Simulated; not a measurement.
# FH₅N₂OSi: what the fields show

```yaml
atoms:
  - { symbol: F, position_ang: [0.9898, -2.1734, 0.4860] }
  - { symbol: N, position_ang: [-1.3665, -1.1678, -0.1721] }
  - { symbol: N, position_ang: [0.6607, 0.3681, 1.0742] }
  - { symbol: O, position_ang: [1.0054, -0.3370, -1.6075] }
  - { symbol: Si, position_ang: [0.3403, -0.9575, -0.3721] }
  - { symbol: H, position_ang: [-1.6832, -2.0480, 0.2210] }
  - { symbol: H, position_ang: [-1.9273, -0.9325, -0.9837] }
  - { symbol: H, position_ang: [1.1896, -0.0208, 1.8562] }
  - { symbol: H, position_ang: [-0.2298, 0.7299, 1.4177] }
  - { symbol: H, position_ang: [1.1982, 1.1265, 0.6514] }
```

Geometry: B3LYP/6-31G*.

Level of theory: isolated molecule in a Gaussian basis; Kohn-Sham density functional theory, functional PBE0.

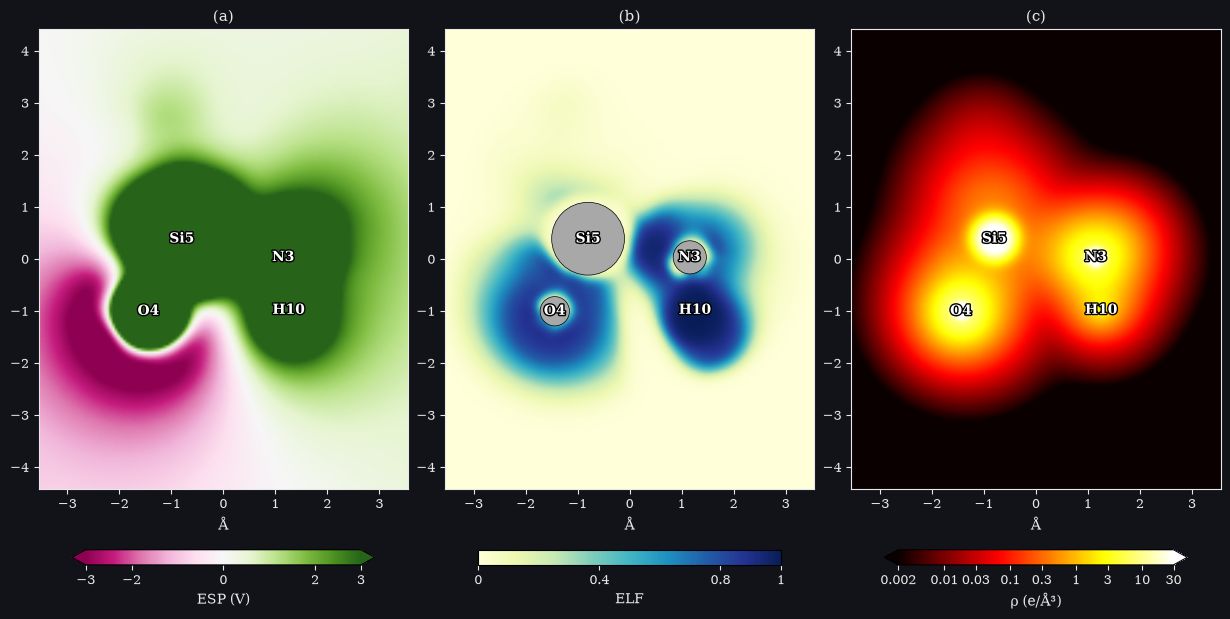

Figure 1. (a) electrostatic potential; (b) electron localisation function; (c) total electron density on the plane of atoms Si5, N3 and H10. Grey discs cover the atomic cores in the ELF map.

Read the bonding off the picture.

- The section cuts through N, O, Si and H sites.
- Si–O (1.53 Å): ρ is about 1.5 e/Å³ halfway; the ELF peaks at about 0.80 between the atoms, as expected for a polar covalent bond.
- N–H (1.02 Å): ρ at the midpoint is about 2.9 e/Å³; the ELF climbs to about 1 towards the hydrogen, as it does in any bond to H (an ordinary covalent bond to hydrogen).
- Si–N (1.99 Å): ρ at the midpoint is about 0.66 e/Å³; the ELF peaks at about 0.95 between the atoms, as expected for a polar covalent bond.
- The ELF also peaks beside O4, away from the bonds: lone-pair regions.
- In this plane, outside the dense part of the molecule, the potential is most negative (−3.6 V) near O4.

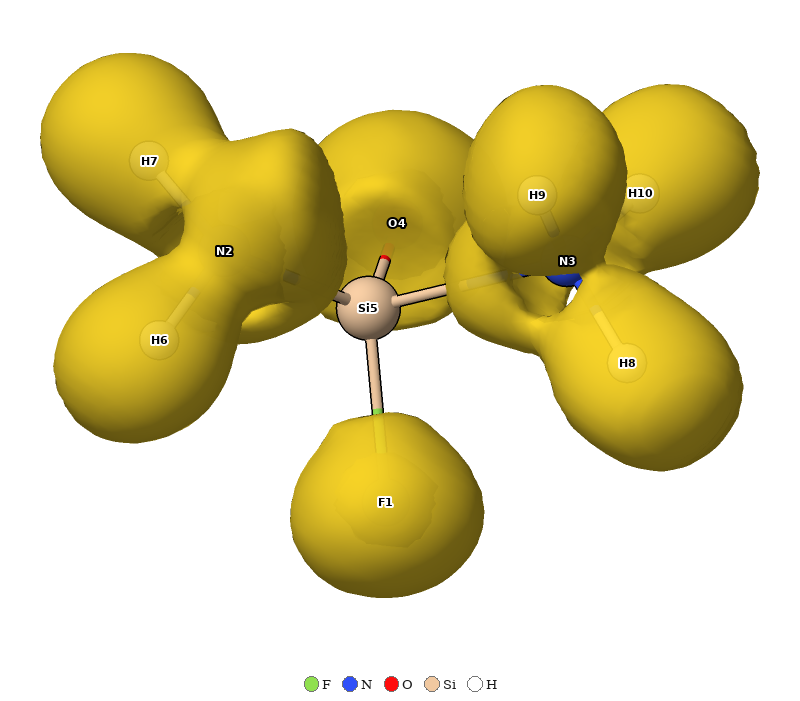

Figure 2. Isosurface of the electron localisation function at 0.75 (yellow), seen from one side. Core shells and regions of very low density are left out.

What do the ELF domains correspond to?

The surface consists of one region wrapped around F (its lone pairs, merged into a ring or cap), one region wrapped around O (its lone pairs, merged into a ring or cap) and two joined regions spread over several atoms (H, N), in which their bonds and any lone pairs are merged. Along the contacts the grid gives the following. Si–F (1.62 Å): the ELF peaks at about 0.85 in the valence shell of F, 0.6 Å from its nucleus, and is about 0.55 at the midpoint.

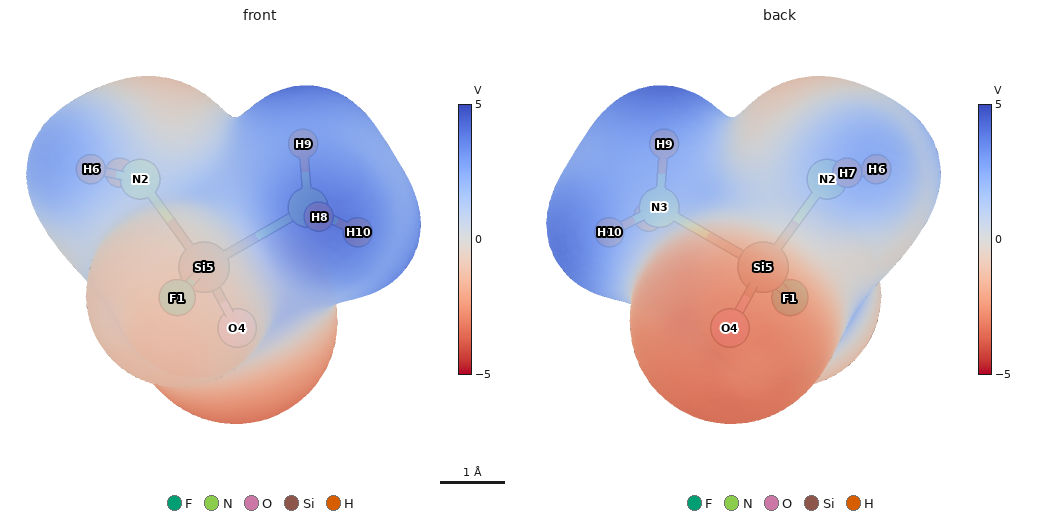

Figure 3. The electrostatic potential painted on the density surface at 0.004 e/bohr³, seen from the front and from behind; red is negative and blue positive.

Describe the electrostatic potential map.

The most negative region (about −3.3 V, or −76 kcal/mol for a unit charge) lies over O4, the most positive (about +4.0 V, or +92 kcal/mol for a unit charge) over H8 and H9. O4 is a likely acceptor of a hydrogen bond.

The run behind this (10 atoms in its input) needed 8.4 s of wall time on one thread of Intel Xeon 6975P-C (Granite Rapids). The command was `dft run input.yaml --threads 1 --pin off --max-ram 2610MiB --events-out events.jsonl --progress --plain --runs-dir runs`. The host was shared, so the time is rough. The program was a development build.
